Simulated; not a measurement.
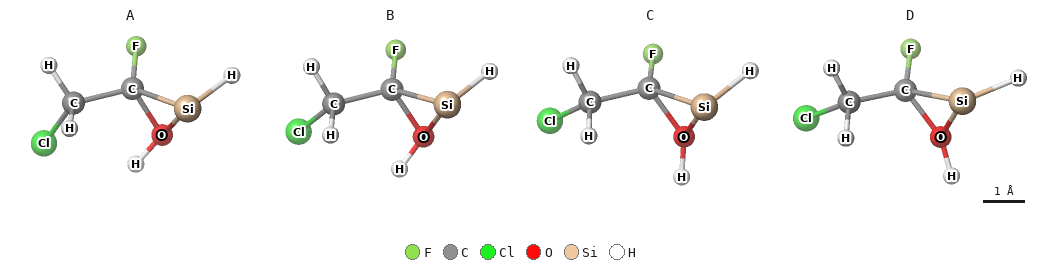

4 geometries from one relaxation of C₂H₄ClFOSi, in shuffled order. The picture is a ball-and-stick view, seen face on.

The run was meant to prepare an end point of a later path (hydrogen shift) calculation, from a guessed geometry; whether the relaxed structure still is that end point isn't judged here.

These are results of RKS PBE-D4/def2-SVP, not measurements. Set-up: no spin polarisation; force threshold 0.02 eV/Å; at most 50 steps.

Order the frames from highest to lowest energy.

D, C, B, A. They are steps 0, 2, 5, 12, at +2.725 eV, +0.607 eV, +0.043 eV relative to the last. After 11 accepted moves (12 points after the start) the energy has fallen by 2.725 eV. Largest force component: 5.3 eV/Å at the start, 0.0048 eV/Å at the end. The line search rejected the trial step at point 11 of the run, counted from 0. An H atom moves most after the best rigid fit: 1.00 Å. Largest moves by element: H 1.00 Å, Cl 0.75 Å, Si 0.42 Å, C 0.28 Å, F 0.27 Å, O 0.21 Å. Some distances before and after: O–Si 1.671 → 2.075 Å, C–Cl 1.727 → 1.832 Å, C–Si 1.866 → 1.967 Å, C–C 1.468 → 1.509 Å. Among the angles between lasting bonds that change: C–O–H 158.5° → 109.2°, C–Si–H 121.6° → 91.4°, O–Si–H 111.1° → 86.8°.

Time and hardware: the PBE-D4/def2-SVP relaxation behind this (10 atoms in its input) took 12 s of wall time on 2 threads of AMD EPYC 9R45 (Zen 5), with a peak memory of 0.2 GiB. Command: `dft run input.yaml --threads 2 --pin off --max-ram 3072MiB --backend cpu --events-out ev --progress --plain --runs-dir out`. The host was shared, so the time is rough. The program was a development build.
